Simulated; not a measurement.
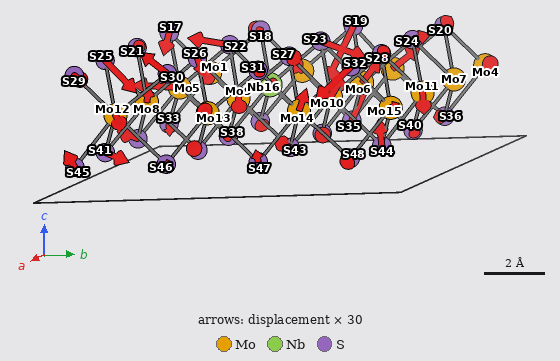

A relaxation of a slab of composition Mo$_{15}$NbS$_{32}$. The starting structure is drawn; red arrows show the displacements, magnified 30 times.

A ball-and-stick model of the cell of the calculation, outlined in the plane, without the vacuum, seen slightly off an axis.

Computed with an electronic-structure code, DFT, PBEsol, PAW, plane waves. Settings: plane-wave cutoff 420 eV; k-point mesh 1 × 1 × 1; collinear spin; atoms relaxed in a fixed cell; force threshold 0.03 eV/Å; at most 80 steps.

**Describe the change and its energy.**

After 4 geometry steps the energy has fallen by 0.555 eV per cell of the calculation. The largest force component goes from 1.5 to 0.003 eV/Å. The atom that moves furthest relative to the layer's centre is an S atom (0.073 Å at 26° to the normal (−c side)). By element the largest moves are S 0.073 Å, Mo 0.057 Å, Nb 0.016 Å. The lattice vectors keep their values. Among the contacts that change: Mo–S 2.465 → 2.388 Å, Mo–Mo 3.072 → 3.145 Å, Mo–Nb 3.101 → 3.159 Å, Mo–S 2.448 → 2.391 Å. Among the angles between lasting bonds that change: Mo–S–Mo 78.7° → 82.1°, S–Mo–S 84.5° → 81.1°, S–Mo–S 138.7° → 135.8°. The run took 5.9 s on 1 × NVIDIA GB200 with 8 threads of Arm Neoverse-V2, peak memory 2.2 GiB.
